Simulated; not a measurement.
## Nudged elastic band of SiH$_{4}$O

System: SiH$_{4}$O.
Method: RKS BHLYP/cc-pVDZ.

It belongs to a series of runs on one base structure; here: band between the two ends. Figures and captions count atoms from 1; the log counts them from 0 in places.

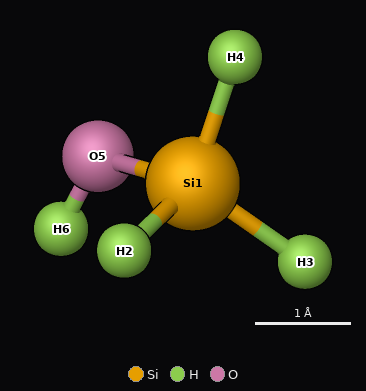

The input geometry (ball-and-stick view, seen at a tilt; atoms are numbered from 1 in the order of the input).

Input:
```yaml
crystal:
  periodic: [false, false, false]
  atoms:
    - { symbol: Si, position_ang: [0.152285, 0.025099, 0.207509] }
    - { symbol: H, position_ang: [0.203894, 0.146824, 1.689167] }
    - { symbol: H, position_ang: [1.529521, -0.254518, -0.280526] }
    - { symbol: H, position_ang: [-0.349558, 1.283164, -0.387237] }
    - { symbol: O, position_ang: [-0.924621, -1.164985, -0.272789] }
    - { symbol: H, position_ang: [-0.75432, -2.051584, 0.037476] }
basis:
  gaussian: { orbitals: cc-pVDZ }
hamiltonian:
  xc: { name: BHLYP }
neb:
  order_check: false
  images: 5
  f_tol: 0.05
  max_iterations: 60
  final_atoms:
    - { symbol: Si, position_ang: [-1.0131314, 0.05540657, 0.32431677] }
    - { symbol: H, position_ang: [1.60933967, 0.14463985, 1.41558313] }
    - { symbol: H, position_ang: [1.80980844, 0.3310273, 0.71007658] }
    - { symbol: H, position_ang: [-0.32665131, 0.93086211, -0.72319496] }
    - { symbol: O, position_ang: [-0.92096746, -1.35750749, -0.58439036] }
    - { symbol: H, position_ang: [-1.30119692, -2.12042835, -0.14879116] }
  initial_path:
    images:
      - { positions_ang: [[0.152285, 0.025099, 0.207509], [0.203894, 0.146824, 1.689167], [1.529521, -0.254518, -0.280526], [-0.349558, 1.283164, -0.387237], [-0.924621, -1.164985, -0.272789], [-0.75432, -2.051584, 0.037476]] }
      - { positions_ang: [[0.10060774, 0.01800097, 0.14086087], [0.4638312, 0.09375927, 1.5736217], [1.5446483, -0.16533913, -0.01232769], [-0.46672632, 1.25433437, -0.41133235], [-0.87334897, -1.23150042, -0.37827768], [-0.91181094, -1.98525505, 0.08105515]] }
      - { positions_ang: [[0.04893048, 0.01090294, 0.07421273], [0.72376841, 0.04069453, 1.4580764], [1.55977559, -0.07616027, 0.25587062], [-0.58389465, 1.22550475, -0.4354277], [-0.82207693, -1.29801585, -0.48376635], [-1.06930189, -1.91892611, 0.1246343]] }
      - { positions_ang: [[-0.00274679, 0.00380492, 0.0075646], [0.98370561, -0.0123702, 1.3425311], [1.57490289, 0.0130186, 0.52406893], [-0.70106297, 1.19667512, -0.45952305], [-0.7708049, -1.36453127, -0.58925503], [-1.22679283, -1.85259716, 0.16821345]] }
      - { positions_ang: [[-0.33954166, 0.02100547, 0.11314866], [1.1922503, 0.03996648, 1.36688178], [1.65320474, 0.1190215, 0.58607148], [-0.57625909, 1.10807078, -0.54741369], [-0.82085909, -1.36219001, -0.58763347], [-1.2515942, -1.94187422, 0.06254525]] }
      - { positions_ang: [[-0.67633653, 0.03820602, 0.21873271], [1.40079498, 0.09230317, 1.39123245], [1.73150659, 0.2250244, 0.64807403], [-0.4514552, 1.01946645, -0.63530433], [-0.87091328, -1.35984875, -0.58601191], [-1.27639556, -2.03115129, -0.04312295]] }
      - { positions_ang: [[-1.0131314, 0.05540657, 0.32431677], [1.60933967, 0.14463985, 1.41558313], [1.80980844, 0.3310273, 0.71007658], [-0.32665131, 0.93086211, -0.72319496], [-0.92096746, -1.35750749, -0.58439036], [-1.30119692, -2.12042835, -0.14879116]] }
```

Machine: 1 thread of Intel Xeon @ 2.60GHz (Ice Lake), 24 GiB of memory available, shared host.

Launched with:
```bash
dft run input.yaml --threads 1 --pin off --max-ram 2048MiB --backend cpu --events-out ev --progress --plain --runs-dir out
```

The program's output:
```
Engine: dft, x86_64-unknown-linux-gnu
Functional definition: BHLYP
  parameter a = 0.5
  exchange = (1 - a)*b88_x + a*exact_x
  correlation = lyp_c
556 factors; integrals over basis functions are off by at most 4.1e-4 eV
mean field evaluation 1: about -9986.6767 eV, gradient 4.0e1 eV
mean field evaluation 2: about -9985.4003 eV, gradient 4.8e1 eV
mean field evaluation 4: about -9989.3640 eV, gradient 3.0e-1 eV
mean field evaluation 8: about -9989.3653 eV, gradient 7.3e-3 eV
mean field -9989.36532333 eV, -367.1024045975 hartree, gradient 3.5e-5 eV, S^2 0.000000; 0 other end points of the search recorded, 0 dependent functions left out
the calculation of the forces begins
reference -9989.36546438 eV, -367.1024097807 hartree; 13, 13 occupied and 39, 39 virtual orbitals, 556 factors
557 factors; integrals over basis functions are off by at most 1.2e-3 eV
mean field evaluation 16: about -9987.2782 eV, gradient 2.8e0 eV
mean field -9987.29856600 eV, -367.0264526663 hartree, gradient 5.4e-5 eV, S^2 0.000000; 0 other end points of the search recorded, 0 dependent functions left out
[... from here on the field's lines of each further geometry are left out, up to the last ...]
NEB iter   1: max|band force component| = 7.384e0 eV/Å  barrier→ = 4.7532 eV  barrier← = 2.6864 eV  Δτ_max = 0.2000 Å  (156 SCF iters)
NEB iter   2: max|band force component| = 3.334e0 eV/Å  barrier→ = 3.4158 eV  barrier← = 1.3491 eV  Δτ_max = 0.2000 Å  (134 SCF iters)
NEB iter   3: max|band force component| = 1.413e0 eV/Å  barrier→ = 2.9197 eV  barrier← = 0.8529 eV  Δτ_max = 0.1953 Å  (123 SCF iters)
NEB iter   4: max|band force component| = 1.401e0 eV/Å  barrier→ = 3.1181 eV  barrier← = 1.0513 eV  Δτ_max = 0.1014 Å  (129 SCF iters)
NEB iter   5: max|band force component| = 5.941e-1 eV/Å  barrier→ = 3.1181 eV  barrier← = 1.0514 eV  Δτ_max = 0.1369 Å  (121 SCF iters)
NEB iter   6: max|band force component| = 5.606e-1 eV/Å  barrier→ = 3.0900 eV  barrier← = 1.0233 eV  CI = image 3  Δτ_max = 0.0464 Å  (118 SCF iters)
NEB iter   7: max|band force component| = 2.330e-1 eV/Å  barrier→ = 3.1025 eV  barrier← = 1.0357 eV  CI = image 3  Δτ_max = 0.0289 Å  (115 SCF iters)
NEB iter   8: max|band force component| = 1.347e-1 eV/Å  barrier→ = 3.0969 eV  barrier← = 1.0302 eV  CI = image 3  Δτ_max = 0.0422 Å  (114 SCF iters)
NEB iter   9: max|band force component| = 1.005e-1 eV/Å  barrier→ = 3.0943 eV  barrier← = 1.0276 eV  CI = image 3  Δτ_max = 0.0417 Å  (115 SCF iters)
NEB iter  10: max|band force component| = 1.076e-1 eV/Å  barrier→ = 3.0936 eV  barrier← = 1.0268 eV  CI = image 3  Δτ_max = 0.0206 Å  (113 SCF iters)
NEB iter  11: max|band force component| = 6.556e-2 eV/Å  barrier→ = 3.0935 eV  barrier← = 1.0267 eV  CI = image 3  Δτ_max = 0.0208 Å  (114 SCF iters)
the calculation of the forces begins
reference -9987.28221659 eV, -367.0258518368 hartree; 13, 13 occupied and 39, 39 virtual orbitals, 556 factors
558 factors; integrals over basis functions are off by at most 1.0e-3 eV
mean field -9986.27185659 eV, -366.9887217914 hartree, gradient 8.7e-5 eV, S^2 0.000000; 1 other end points of the search recorded, 0 dependent functions left out
the calculation of the forces begins
reference -9986.27199301 eV, -366.9887268048 hartree; 13, 13 occupied and 39, 39 virtual orbitals, 558 factors
NEB iter  12: max|band force component| = 3.554e-2 eV/Å  barrier→ = 3.0935 eV  barrier← = 1.0267 eV  CI = image 3  Δτ_max = 0.0000 Å  (218 SCF iters)
```

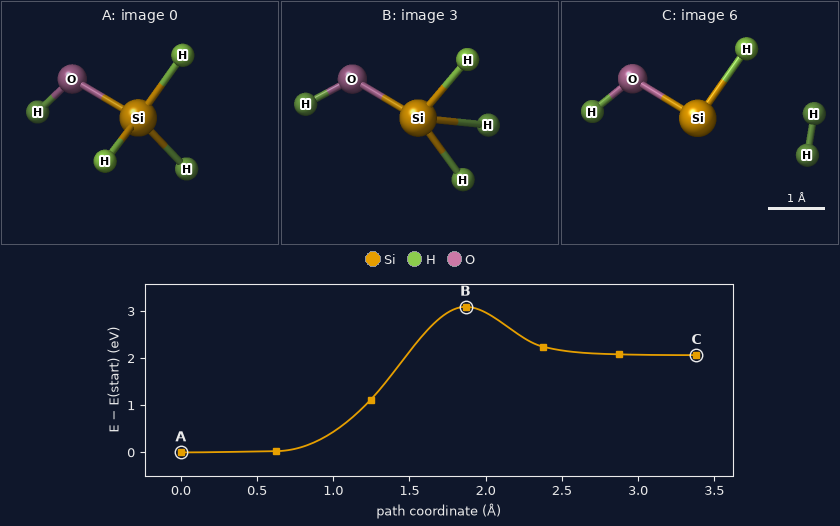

Images of the last band (counted from 0; ball-and-stick, seen at a tilt) above the energy along the path; the line is a cubic interpolation that uses the forces. The highest image is number 3, 3.093 eV above the start and 1.027 eV above the end (the climbing image); the end lies 2.067 eV above the start. The path is 3.38 Å long. The band converged in 12 iterations.

```
Total energy: -9986.27199301 eV, -366.9887268048 hartree
Atom 0 at    -0.317587     0.040132     0.415391 Å, force    -0.001791    -0.001288    -0.004957 eV/Å
Atom 1 at     0.917023    -0.018246     1.292759 Å, force     0.003353    -0.001054     0.002418 eV/Å
Atom 2 at     1.350925     0.119971     0.212964 Å, force     0.000325     0.001142     0.000043 eV/Å
Atom 3 at    -0.248494     1.191373    -0.508193 Å, force    -0.000310     0.001477    -0.000973 eV/Å
Atom 4 at    -0.650806    -1.365841    -0.452302 Å, force    -0.001502     0.001465     0.008347 eV/Å
Atom 5 at    -1.193860    -1.983390     0.032981 Å, force    -0.000076    -0.001741    -0.004879 eV/Å
Dipole moment:    -0.108788    -0.077280     0.254187 e Å
this run last wrote the band of iteration 12 to [file]
```

The last band as extended XYZ (Å, eV, eV/Å):
```
6
Properties=species:S:1:pos:R:3:forces:R:3 image=0 energy=-9989.36532
Si    0.1523    0.0251    0.2075   -0.0081   0.0017  -0.0052
H     0.2039    0.1468    1.6892    0.0002   0.0023   0.0068
H     1.5295   -0.2545   -0.2805    0.0027  -0.0019  -0.0026
H    -0.3496    1.2832   -0.3872    0.0015  -0.0061   0.0017
O    -0.9246   -1.1650   -0.2728    0.0021   0.0084  -0.0007
H    -0.7543   -2.0516    0.0375    0.0016  -0.0043  -0.0001
6
Properties=species:S:1:pos:R:3:forces:R:3 image=1 energy=-9989.33847
Si    0.2005   -0.0016    0.1752    0.0410  -0.0116  -0.0204
H     0.2159    0.0186    1.6623   -0.0931  -0.0115   0.0193
H     1.6034   -0.0615   -0.2937    0.0315  -0.0211  -0.0676
H    -0.4252    1.2411   -0.3406   -0.0192   0.0058   0.0387
O    -0.6287   -1.3335   -0.4130    0.0421   0.0098  -0.0210
H    -1.1086   -1.8791    0.2035   -0.0024   0.0287   0.0510
6
Properties=species:S:1:pos:R:3:forces:R:3 image=2 energy=-9988.24132
Si    0.0166    0.0130    0.2507    2.0113  -0.2144  -0.9511
H     0.6276    0.0047    1.5708   -1.6351   0.0366   1.6199
H     1.4609    0.0631   -0.0129    0.6602  -0.3132  -1.4484
H    -0.3717    1.2262   -0.4706   -0.8525   0.2832   0.4197
O    -0.6715   -1.3543   -0.4192   -0.1605   0.1349   0.1848
H    -1.2047   -1.9687    0.0748   -0.0235   0.0728   0.1751
6
Properties=species:S:1:pos:R:3:forces:R:3 image=3 energy=-9986.27186
Si   -0.3176    0.0401    0.4154   -0.0018  -0.0013  -0.0050
H     0.9170   -0.0182    1.2928    0.0034  -0.0011   0.0024
H     1.3509    0.1200    0.2130    0.0003   0.0011   0.0000
H    -0.2485    1.1914   -0.5082   -0.0003   0.0015  -0.0010
O    -0.6508   -1.3658   -0.4523   -0.0015   0.0015   0.0083
H    -1.1939   -1.9834    0.0330   -0.0001  -0.0017  -0.0049
6
Properties=species:S:1:pos:R:3:forces:R:3 image=4 energy=-9987.11634
Si   -0.6604    0.0899    0.4687   -0.6554   0.0983   0.1176
H     1.1229    0.0006    1.1543    0.4394   0.0107  -0.2926
H     1.3866    0.1359    0.4208    0.0784   0.0142   0.3621
H    -0.1851    1.0940   -0.5715    0.1193  -0.1772  -0.0979
O    -0.6763   -1.3174   -0.4724   -0.0789   0.1144  -0.0294
H    -1.1303   -2.0190   -0.0062    0.0972  -0.0603  -0.0598
6
Properties=species:S:1:pos:R:3:forces:R:3 image=5 energy=-9987.28208
Si   -0.9065    0.1147    0.3824   -0.0428  -0.0007  -0.0142
H     1.3737    0.0331    1.2870    0.0513   0.0041   0.0189
H     1.5855    0.1996    0.5777    0.0367   0.0121   0.0234
H    -0.2433    1.0068   -0.6653   -0.0149  -0.0144  -0.0114
O    -0.7909   -1.3048   -0.5173   -0.0262   0.0047  -0.0093
H    -1.1614   -2.0654   -0.0709   -0.0041  -0.0057  -0.0074
6
Properties=species:S:1:pos:R:3:forces:R:3 image=6 energy=-9987.29857
Si   -1.0131    0.0554    0.3243   -0.0033   0.0031   0.0054
H     1.6093    0.1446    1.4156    0.0083   0.0088  -0.0283
H     1.8098    0.3310    0.7101   -0.0078  -0.0080   0.0278
H    -0.3267    0.9309   -0.7232    0.0016  -0.0002   0.0008
O    -0.9210   -1.3575   -0.5844   -0.0057  -0.0220   0.0000
H    -1.3012   -2.1204   -0.1488    0.0069   0.0184  -0.0056
```

Results in brief:

```tsv
quantity	value
outcome	converged
highest image above the start	3.094 eV
highest image above the end	1.027 eV
wall time	62 s
peak memory	0.12 GiB
```

Remarks:

Whether the highest image is a saddle point, and of what order, was not checked.
